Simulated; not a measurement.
# PbSe: response at fixed volumes

This session takes PbSe and sets out to find the volume at zero pressure and see how it responds at chosen volumes.

Computed with an electronic-structure code (DFT LDA, scalar-relativistic, plane waves, PAW, unless a step's input says otherwise).

## 1. The structure to begin with

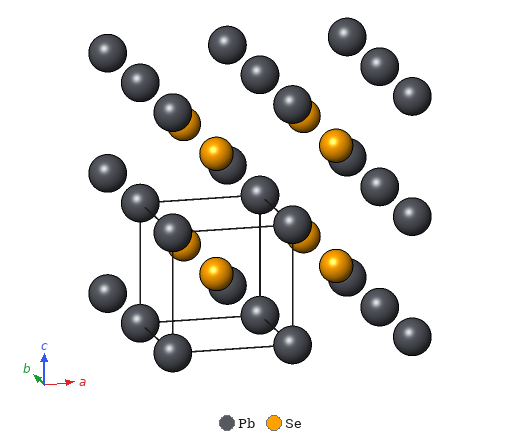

The starting structure, seen slightly off an axis (lead dark grey, selenium orange). 2×2×2 cells are drawn. Atoms on the faces are drawn again on the opposite ones.

Structure file:

```cif
data_structure
_symmetry_space_group_name_H-M 'Pm-3m'
_symmetry_Int_Tables_number 221
_cell_length_a 3.8434
_cell_length_b 3.8434
_cell_length_c 3.8434
_cell_angle_alpha 90.000
_cell_angle_beta 90.000
_cell_angle_gamma 90.000
_cell_volume 56.77
loop_
_atom_site_label
_atom_site_type_symbol
_atom_site_symmetry_multiplicity
_atom_site_Wyckoff_symbol
_atom_site_fract_x
_atom_site_fract_y
_atom_site_fract_z
_atom_site_occupancy
Pb1 Pb 1 a 0.00000 0.00000 0.00000 1
Se1 Se 1 b 0.50000 0.50000 0.50000 1
```

The cell was made up by rule, so the compound may not exist in this form.

The cell is the ideal cubic caesium chloride prototype; whether it is the stable structure of this composition wasn't checked.

## 2. Coarse point 1 of the search for the rest volume

input.yaml

```yaml
crystal:
  lattice:
    - [3.843420742, 0.0, 0.0]
    - [0.0, 3.843420742, 0.0]
    - [0.0, 0.0, 3.843420742]
  atoms:
    - { symbol: Pb, position: [0.0, 0.0, 0.0] }
    - { symbol: Se, position: [0.5, 0.5, 0.5] }
basis:
  ecutwfc: 420
kpoints:
  mp_grid: { grid: [4, 4, 4] }
hamiltonian:
  xc: lda
scf:
  occupations: { method: gaussian, width: 0.05 }
output:
  forces: true
  stress: true
  eigenvalues: true
```

Command:

```sh
$ dft run input.yaml --threads 1 --pin off --max-ram 1228MiB --backend cpu --events-out ev --progress --plain --runs-dir out
```

Log, cut to the lines that bear on the results:

```text
[...]
SCF converged after 7 iterations
Free energy (F): -16985.991452 eV
[...]
E sigma→0 (E₀):  -16985.989546 eV
Entropy (-TS):   -0.003812 eV (-1.906 meV/atom)
Fermi energy:    8.472847 eV
[...]
--- Forces (eV/Å), atoms counted from 1 ---
  atom   1  Pb     0.00000000    -0.00000000     0.00000000
  atom   2  Se     0.00000000    -0.00000000    -0.00000000
[...]
--- Stress (GPa, compression-positive) ---
       -5.853108      -0.000000       0.000000
       -0.000000      -5.853108       0.000000
        0.000000      -0.000000      -5.853108
  P = ⅓ Tr σ = -5.8531 GPa (-58.531 kbar)
--- Band table (eV; the first three rows and the last of 10) ---
  k-point 0: bands = ["-38.3797", "-38.3797", "-38.3797", "-38.3792", "-38.3792", "-8.3079", "-8.3079", "-8.1788", "-8.1788", "-8.1788", "-4.4329", "1.2329", "7.1483", "7.1483", "7.1483", "13.6897", "13.6897", "14.1537", "14.1537"]
[...]
```

Run time: 0.6 s. Hardware: 1 thread of Intel Xeon 6975P-C (Granite Rapids), shared host; peak memory 0.35 GiB.

## 3. Coarse point 2 of the search for the rest volume

Edit input.yaml of step 2 so:

```diff
@@ -2,5 +2,5 @@
   lattice:
-    - [3.843420742, 0.0, 0.0]
-    - [0.0, 3.843420742, 0.0]
-    - [0.0, 0.0, 3.843420742]
+    - [3.7798875351, 0.0, 0.0]
+    - [0.0, 3.7798875351, 0.0]
+    - [0.0, 0.0, 3.7798875351]
   atoms:
```

Command:

```sh
$ dft run input.yaml --threads 1 --pin off --max-ram 1228MiB --backend cpu --events-out ev --progress --plain --runs-dir out
```

Log, cut to the lines that bear on the results:

```text
[...]
SCF converged after 7 iterations
Free energy (F): -16986.076462 eV
[...]
E sigma→0 (E₀):  -16986.075163 eV
Entropy (-TS):   -0.002598 eV (-1.299 meV/atom)
Fermi energy:    9.206223 eV
[...]
--- Forces (eV/Å), atoms counted from 1 ---
  atom   1  Pb     0.00000000    -0.00000000     0.00000000
  atom   2  Se     0.00000000    -0.00000000    -0.00000000
[...]
--- Stress (GPa, compression-positive) ---
       -3.880277      -0.000000       0.000000
        0.000000      -3.880277      -0.000000
        0.000000      -0.000000      -3.880277
  P = ⅓ Tr σ = -3.8803 GPa (-38.803 kbar)
--- Band table (eV; the first three rows and the last of 10) ---
  k-point 0: bands = ["-37.6756", "-37.6756", "-37.6756", "-37.6750", "-37.6750", "-7.5970", "-7.5970", "-7.4452", "-7.4452", "-7.4452", "-3.9970", "2.0671", "7.7691", "7.7691", "7.7691", "14.3701", "14.3701", "15.2178", "15.2178"]
[...]
```

Run time: 0.57 s. Hardware: 1 thread of Intel Xeon 6975P-C (Granite Rapids), shared host; peak memory 0.36 GiB.

## 4. Coarse point 3 of the search for the rest volume

input.yaml

```yaml
crystal:
  lattice:
    - [3.6875594849, 0.0, 0.0]
    - [0.0, 3.6875594849, 0.0]
    - [0.0, 0.0, 3.6875594849]
  atoms:
    - { symbol: Pb, position: [0.0, 0.0, 0.0] }
    - { symbol: Se, position: [0.5, 0.5, 0.5] }
basis:
  ecutwfc: 420
kpoints:
  mp_grid: { grid: [6, 6, 6] }
hamiltonian:
  xc: lda
scf:
  occupations: { method: gaussian, width: 0.05 }
output:
  forces: true
  stress: true
  eigenvalues: true
```

Command:

```sh
$ dft run input.yaml --threads 1 --pin off --max-ram 1228MiB --backend cpu --events-out ev --progress --plain --runs-dir out
```

Log, cut to the lines that bear on the results:

```text
[...]
SCF converged after 7 iterations
Free energy (F): -16986.238364 eV
[...]
E sigma→0 (E₀):  -16986.237221 eV
Entropy (-TS):   -0.002286 eV (-1.143 meV/atom)
Fermi energy:    10.279189 eV
[...]
--- Forces (eV/Å), atoms counted from 1 ---
  atom   1  Pb     0.00000000     0.00000000     0.00000000
  atom   2  Se     0.00000000     0.00000000     0.00000000
[...]
--- Stress (GPa, compression-positive) ---
       -1.165206       0.000000       0.000000
        0.000000      -1.165206       0.000000
        0.000000       0.000000      -1.165206
  P = ⅓ Tr σ = -1.1652 GPa (-11.652 kbar)
--- Band table (eV; the first three rows and the last of 20) ---
  k-point 0: bands = ["-36.7664", "-36.7664", "-36.7664", "-36.7658", "-36.7658", "-6.4308", "-6.4308", "-6.2412", "-6.2412", "-6.2412", "-3.4072", "3.3873", "8.6765", "8.6765", "8.6765", "15.4271", "15.4271", "16.8911", "16.8911"]
[...]
```

Run time: 0.79 s. Hardware: 1 thread of Intel Xeon 6975P-C (Granite Rapids), shared host; peak memory 0.36 GiB.

## 5. Seeking zero pressure, try 4

Edit input.yaml of step 4 so:

```diff
@@ -2,5 +2,5 @@
   lattice:
-    - [3.6875594849, 0.0, 0.0]
-    - [0.0, 3.6875594849, 0.0]
-    - [0.0, 0.0, 3.6875594849]
+    - [3.6562951952, 0.0, 0.0]
+    - [0.0, 3.6562951952, 0.0]
+    - [0.0, 0.0, 3.6562951952]
   atoms:
```

Command:

```sh
$ dft run input.yaml --threads 1 --pin off --max-ram 1228MiB --backend cpu --events-out ev --progress --plain --runs-dir out
```

Log:

```text
[... 32 lines left out ...]
SCF 1 converged in 7 iterations: F = -16986.242356 eV  dr2 = 7.57e-9
SCF converged after 7 iterations
Free energy (F): -16986.242356 eV
Harris-Foulkes:  -16986.242356 eV  (|F-HF|=1.04e-8)
Internal energy: -16986.241040 eV  (E = F + TS)
E sigma→0 (E₀):  -16986.241698 eV
Entropy (-TS):   -0.001316 eV (-0.658 meV/atom)
Fermi energy:    10.686582 eV
--- Per-component energies (eV) ---
  E_band       = -369.389922
  E_kinetic    = 408.633150
  E_local      = -3165.276155  (includes V_loc(G=0)·N_el)
  E_nonlocal   = -235.146084
  E_hartree    = 1488.097141
  E_xc         = -324.145968
  E_vxc        = -233.719808  (∫ρ·V_xc dr)
  E_paw        = -11927.724805  (= ΣΔE_a)
  E_vpaw       = -120.069971  (= ΣTr[D̂ρ^β])
  E_aug_tail   = -0.000612  (compensation charges beyond the density's cutoff)
  E_ewald      = -3232.817357
  E_core_change = 2.139649  (= ΣΔE_core)
  E_smearing   = -0.001316  (= −TS)
  E_closure    = 0.000000  (closes the sum)
  Σ components = -16986.242356   (vs F -16986.242356, Δ=0.00e0)
--- Forces (eV/Å), atoms counted from 1 ---
  atom   1  Pb     0.00000000     0.00000000     0.00000000
  atom   2  Se     0.00000000    -0.00000000     0.00000000
  max |Σ_I F_I| component: 1.21e-29 eV/Å
--- Stress (GPa, compression-positive) ---
        0.229318       0.000000       0.000000
        0.000000       0.229318       0.000000
        0.000000       0.000000       0.229318
  P = ⅓ Tr σ = 0.2293 GPa (2.293 kbar)
--- Band table (eV; the first three rows and the last of 20) ---
  k-point 0: bands = ["-36.3933", "-36.3933", "-36.3933", "-36.3928", "-36.3928", "-6.0350", "-6.0350", "-5.8298", "-5.8298", "-5.8298", "-3.1807", "3.8667", "9.0198", "9.0198", "9.0198", "15.8118", "15.8118", "17.4965", "17.4965"]
  k-point 1: bands = ["-36.3934", "-36.3934", "-36.3933", "-36.3928", "-36.3926", "-6.0323", "-5.9943", "-5.8461", "-5.8461", "-5.8283", "-2.9437", "3.3073", "8.9905", "9.2900", "9.2900", "15.2864", "16.0192", "16.7119", "16.7119"]
  k-point 2: bands = ["-36.3935", "-36.3935", "-36.3933", "-36.3928", "-36.3921", "-6.0268", "-5.9137", "-5.8784", "-5.8784", "-5.8255", "-2.3281", "2.0659", "9.4861", "9.9728", "9.9728", "12.8712", "15.1536", "15.1536", "16.5925"]
  k-point 19: bands = ["-36.3938", "-36.3938", "-36.3938", "-36.3913", "-36.3913", "-5.9708", "-5.9708", "-5.9708", "-5.7579", "-5.7579", "-0.7557", "4.5031", "8.1078", "8.1078", "8.1078", "9.8390", "9.8390", "9.8390", "25.5769"]
```

It took 0.81 s on 1 thread of Intel Xeon 6975P-C (Granite Rapids), shared host; peak memory 0.37 GiB.

Symmetry fixes shape and atoms, so only the volume is sought, on a coarse mesh:

| try | volume (Å³/atom) | pressure (GPa) |
| --- | --- | --- |
| 1 | 28.387 | -5.85 |
| 2 | 27.003 | -3.88 |
| 3 | 25.072 | -1.17 |
| 4 | 24.440 | 0.23 |

## 6. Single point at 1.000 V0

input.yaml

```yaml
crystal:
  lattice:
    - [3.6563, 0.0, 0.0]
    - [0.0, 3.6563, 0.0]
    - [0.0, 0.0, 3.6563]
  atoms:
    - { symbol: Pb, position: [0.0, 0.0, 0.0] }
    - { symbol: Se, position: [0.5, 0.5, 0.5] }
basis:
  ecutwfc: 420
kpoints:
  mp_grid: { grid: [12, 12, 12] }
hamiltonian:
  xc: lda
scf:
  occupations: { method: fermi_dirac, width: 0.15 }
output:
  forces: true
  stress: true
  eigenvalues: true
```

Command:

```sh
$ dft run input.yaml --threads 1 --pin off --max-ram 1228MiB --backend cpu --events-out ev --progress --plain --runs-dir out
```

Log, cut to the lines that bear on the results:

```text
Warning: RAYON_NUM_THREADS=1 ignored (pool sized by the plan → 1); use --threads N
[...]
Pseudopotentials: kind: paw
Pseudopotential: Pb, paw, valence charge 14, recommended cutoff 420 eV (normal), Pb.paw
Pseudopotential: Se, paw, valence charge 16, recommended cutoff 420 eV (normal), Se.paw
Functional definition: SPW92
[...]
Crystal: 2 atoms, lattice volume = 48.879 Å³
Basis set: ecut = 420 eV, 949 PW (Γ)
Bands: 19, of which v1, the nominal top of the filled ones, is band 15 counted from 1 (14 counted from 0)
Symmetry: 48 space group operations
Space group: Pm-3m (ITA 221), of the structure as read, at distance tolerance 3.7e-5 Å
k-points: 84 of 1728
[...]
SCF iter   1: F=—  HF=-16986.289552 eV  |F-HF|=—  |Δ(HF+E_count)|=         —  Δρ=5.68e-3  dr2=1.75e-2  ethr=1.77e-3  ⟨swp⟩=5.6  Hψ=7562  notcnv=0
[...]
SCF iter   7: F=-16986.282591 eV  HF=-16986.282591 eV  |F-HF|=4.20e-8  |Δ(HF+E_count)|=   4.81e-7  Δρ=9.71e-6  dr2=5.37e-8  ethr=3.33e-10  ⟨swp⟩=3.7  Hψ=7490  notcnv=0
[...]
SCF converged after 7 iterations
Free energy (F): -16986.282591 eV
[...]
E sigma→0 (E₀):  -16986.251783 eV
Entropy (-TS):   -0.061617 eV (-30.809 meV/atom)
Fermi energy:    10.850137 eV
[...]
--- Forces (eV/Å), atoms counted from 1 ---
  atom   1  Pb     0.00000000     0.00000000    -0.00000000
  atom   2  Se     0.00000000     0.00000000     0.00000000
[...]
--- Stress (GPa, compression-positive) ---
        0.518340       0.000000       0.000000
        0.000000       0.518340       0.000000
        0.000000       0.000000       0.518340
  P = ⅓ Tr σ = 0.5183 GPa (5.183 kbar)
--- Band table (eV; the first three rows and the last of 84) ---
  k-point 0: bands = ["-36.3878", "-36.3878", "-36.3878", "-36.3872", "-36.3872", "-6.0318", "-6.0318", "-5.8268", "-5.8268", "-5.8268", "-3.1799", "3.8682", "9.0204", "9.0204", "9.0204", "15.8114", "15.8114", "17.4976", "17.4976"]
[...]
```

It took 2.3 s on 1 thread of Intel Xeon 6975P-C (Granite Rapids), shared host; peak memory 0.41 GiB.

[end of part 1 of 2]
